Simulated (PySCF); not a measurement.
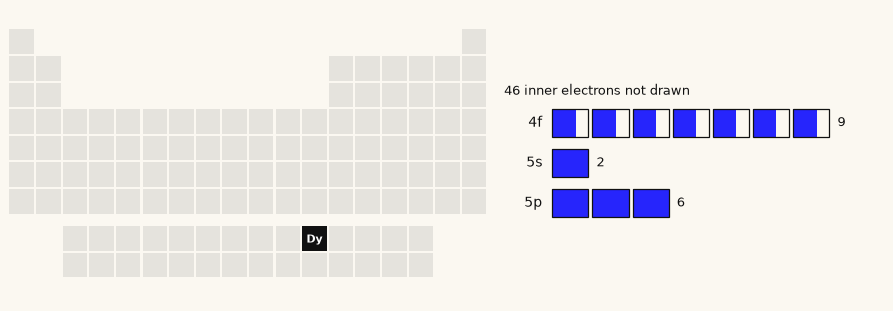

*Left, the place of dysprosium in the periodic table; right, the outer shells of the nominal configuration: a box for each of the 2l + 1 orbitals, shaded by the share of the shell that is filled, with the electron count at the right.*

**Atomic calculation, with input and output: Dy³⁺**

- system: Dy³⁺, configuration 1s2 2s2 2p6 3s2 3p6 3d10 4s2 4p6 4d10 4f9 5s2 5p6, multiplicity 6.
- method: unrestricted HF, x2c-TZVPPall plus 1 even-tempered diffuse shell per l, spin-free X2C-1e, Gaussian nucleus (PySCF)

Input file:
```python
from pyscf import gto, scf, dft, mp, cc
import basis_set_exchange as bse
mol = gto.M(atom="Dy 0 0 0", charge=3, spin=5, symmetry="D2h",
            basis=gto.basis.parse(bse.get_basis("x2c-TZVPPall", elements=["Dy"], fmt="nwchem", augment_diffuse=1)),
            nucmod="G")
mf = scf.UHF(mol).sfx2c1e()
mf.irrep_nelec = {'Ag': (9, 9), 'B1g': (2, 2), 'B2g': (2, 2), 'B3g': (2, 2), 'Au': (1, 0), 'B1u': (6, 4), 'B2u': (6, 6), 'B3u': (6, 4)}
mf.kernel()
```

The script is an equivalent of what the driver set up; the driver started from orbitals of its own, so the log can be shorter than this script's would be, and it computed the properties (radii, ⟨L²⟩, response) afterwards. It held the occupations shell by shell, which the script's counts by irreducible representation don't always enforce.

Hardware: 1 CPU thread, shared host.

The program's output (extracts):
```
damping factor = 0
level_shift factor = 0
DIIS = <class 'pyscf.scf.diis.CDIIS'>
diis_start_cycle = 1
diis_space = 10
diis_damp = 0
SCF conv_tol = 1e-09
SCF conv_tol_grad = None
number electrons alpha = 34  beta = 29
cycle= 1 E= -12151.0701065695  delta_E= -0.00768  |g|= 0.0268  |ddm|= 0.0466
cycle= 2 E= -12151.0701730159  delta_E= -6.64e-05  |g|= 0.00354  |ddm|= 0.005
cycle= 3 E= -12151.0701758054  delta_E= -2.79e-06  |g|= 0.00186  |ddm|= 0.00205
cycle= 4 E= -12151.0701762003  delta_E= -3.95e-07  |g|= 0.000536  |ddm|= 0.000715
cycle= 5 E= -12151.0701763084  delta_E= -1.08e-07  |g|= 7.96e-05  |ddm|= 0.000354
cycle= 6 E= -12151.0701763128  delta_E= -4.4e-09  |g|= 1.79e-05  |ddm|= 7.34e-05
cycle= 7 E= -12151.070176313  delta_E= -1.96e-10  |g|= 2.97e-06  |ddm|= 1.67e-05
converged SCF energy = -12151.070176313  <S^2> = 8.7559634  2S+1 = 6.0019875
```

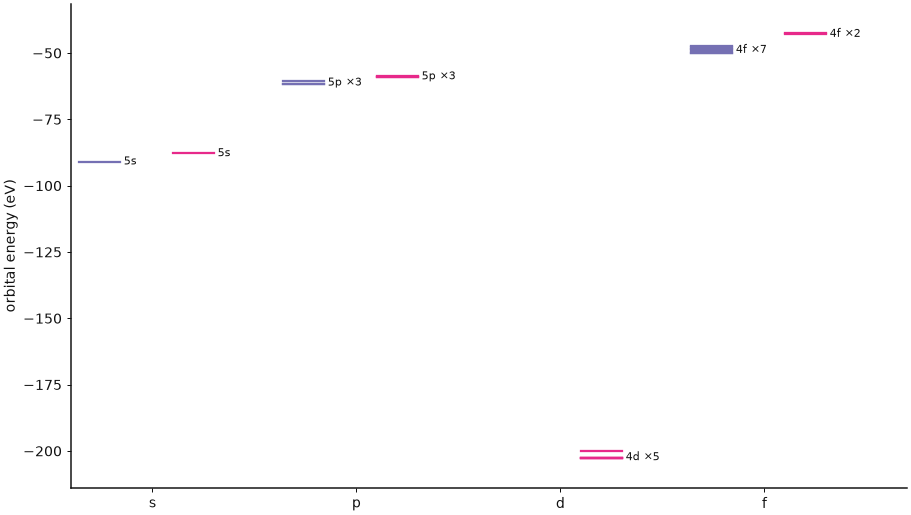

*Orbital energies of the mean field, from the top down to −202.8 eV, by angular momentum, α spin at the left of each column and β at the right; ×n counts the orbitals under one label.*

The highest filled orbital is 4f β at −42.6 eV, the lowest empty one d α at −19.3 eV.

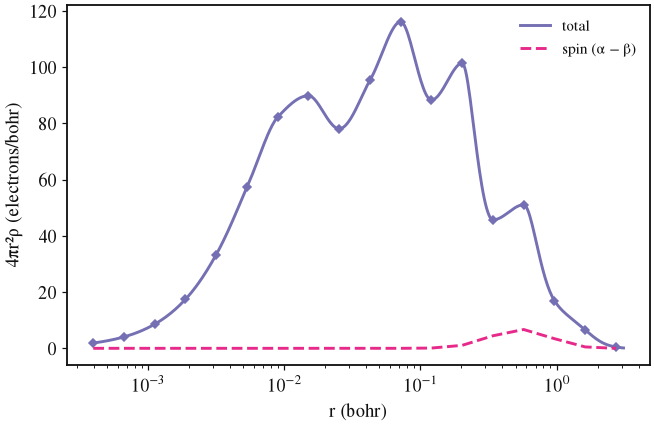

*Spherically averaged radial density 4πr²ρ of the mean field and its spin part; markers are the stored points, which are sparse, and the line is a monotone interpolation between them.*

The largest stored value is 116 electrons/bohr at r = 0.072 bohr. Root-mean-square radii of the shells: 4s 0.563, 4p 0.598, 4d 0.657, 4f 0.878, 5s 1.38, 5p 1.59 bohr.

Key numbers:

- outcome: converged
- total energy: −12151.0702 hartree
- ⟨S²⟩: 8.756
- ⟨L²⟩: 24.02
- SCF iterations: 7
- CPU time: 3.4 s (integrals apart)

Notes:

Radii and densities are those of the two-component orbitals, without the picture-change correction, so the innermost s shells come out slightly too small (about 1 % for 1s near Z = 40, more for heavier atoms). ⟨L²⟩ departs from that of the intended term, so the determinant mixes terms.
